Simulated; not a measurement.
H4NOPS (SMILES NP(O)S)

```yaml
atoms:
  - { symbol: N, position_ang: [-0.2170, 1.3702, 0.3348] }
  - { symbol: P, position_ang: [-0.1497, -0.2773, 0.6165] }
  - { symbol: O, position_ang: [1.2613, -0.7842, -0.0829] }
  - { symbol: S, position_ang: [-1.4874, -0.7312, -0.9720] }
  - { symbol: H, position_ang: [-0.0244, 1.7339, -0.5883] }
  - { symbol: H, position_ang: [0.1214, 1.9637, 1.0751] }
  - { symbol: H, position_ang: [1.7680, -1.2942, 0.5563] }
  - { symbol: H, position_ang: [-1.1801, -2.0380, -0.9952] }
```

Geometry: PBE0-D4/def2-TZVP.

All numbers below come from an electronic-structure code, RKS PBE0-D4/def2-TZVPP.

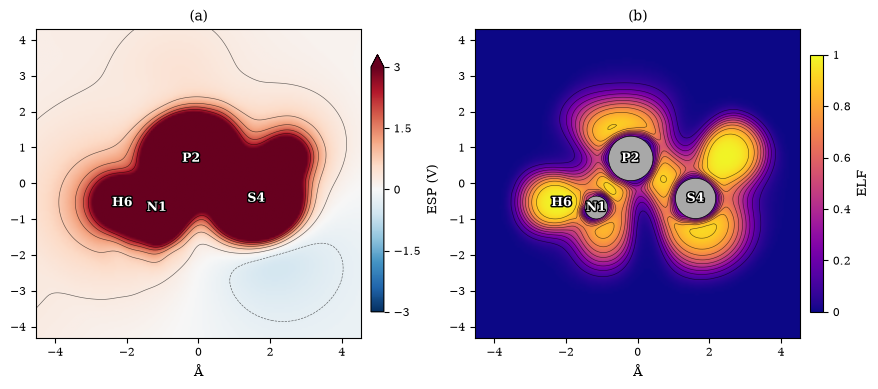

Figure 1. (a) electrostatic potential; (b) ELF on the plane of atoms N1, P2 and S4. Grey discs cover the atomic cores in the ELF map.

Q: What does the map show?

A: The section cuts through N, P, S and H sites. P–N (1.67 Å): the ELF peaks at about 0.90 between the atoms (a polar covalent bond). P–S (2.13 Å): the ELF peaks at about 0.90 between the atoms: localised, covalent bonding. N–H (1.01 Å): the ELF climbs to about 1 towards the hydrogen, as it does in any bond to H (a covalent bond by its length). The ELF also peaks beside S4 and P2, away from the bonds: lone-pair regions. In this plane, outside the dense part of the molecule, the potential is most negative (−0.5 V) near S4.

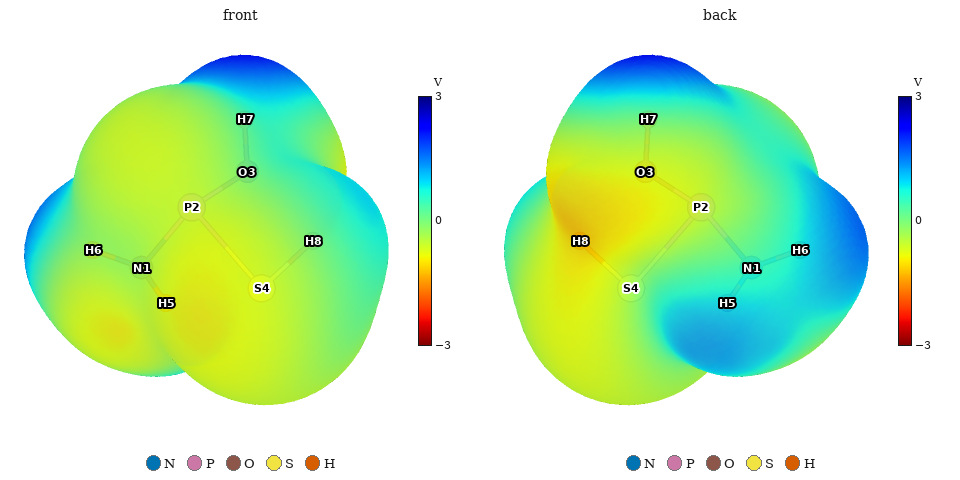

Figure 2. The molecular electrostatic potential painted on the density surface at 0.001 e/bohr³, seen from the front and from behind; the colour scale runs from red (negative) to blue (positive).

Q: Describe the electrostatic potential map.

A: The most negative region (about −1.2 V) lies over O3, the most positive (about +2.1 V) over H7. O3 is a likely acceptor of a hydrogen bond.

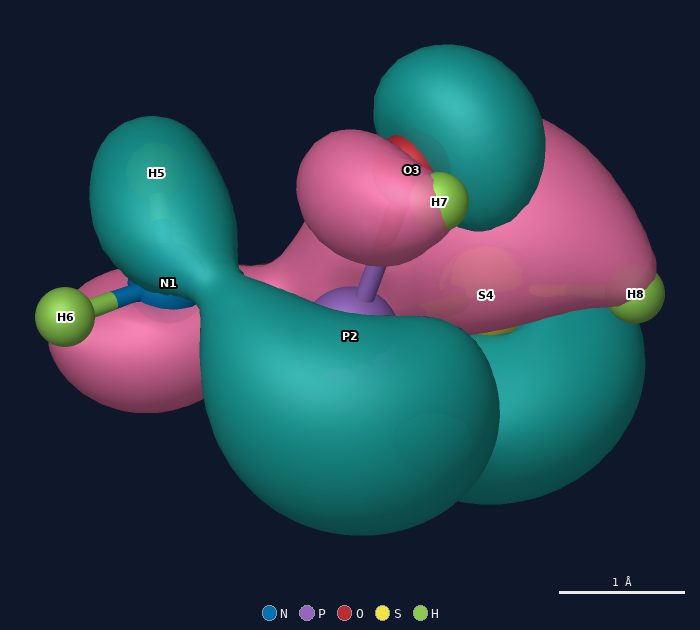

Figure 3. The HOMO−1 at ±0.1 Å⁻³ᐟ² (teal and pink are the two phases), seen from one side.

Q: Where does this orbital lie, and at what energy?

A: Its weight (Hirshfeld) is mainly on S4 (about 45 %), P2 (about 25 %), O3 (about 15 %) and N1 (about 10 %). Its energy is −7.68 eV.

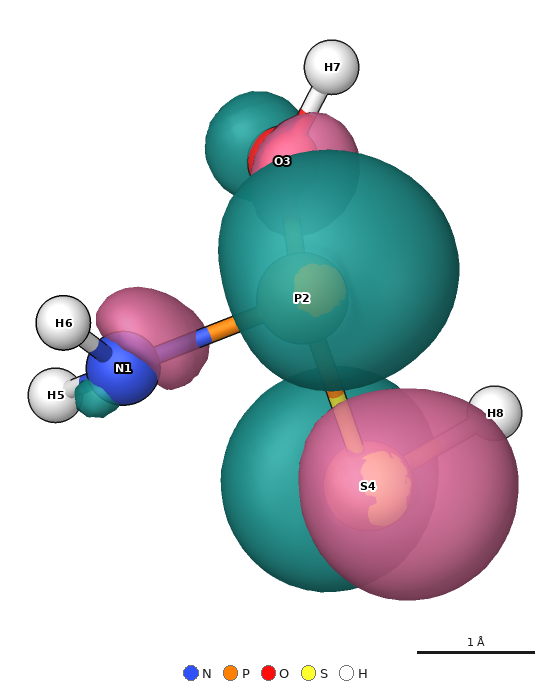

Figure 4. The HOMO at ±0.15 Å⁻³ᐟ² (teal and pink are the two phases), seen at a tilt.

Q: Describe this orbital and give its energy.

A: It lies mainly on S4 (about 45 %), P2 (about 35 %) and O3 (about 10 %). Its energy is −6.65 eV.

Cost: the PBE0-D4/def2-TZVPP single point behind this (8 atoms in its input) needed 3.7 s of wall time on 2 threads of Arm Neoverse V1. Launch command: `dft run in.yaml --threads 2 --pin off --events-out ev --progress --plain --max-ram 4352MiB`. The host was shared, so the time is rough. The program was a development build.
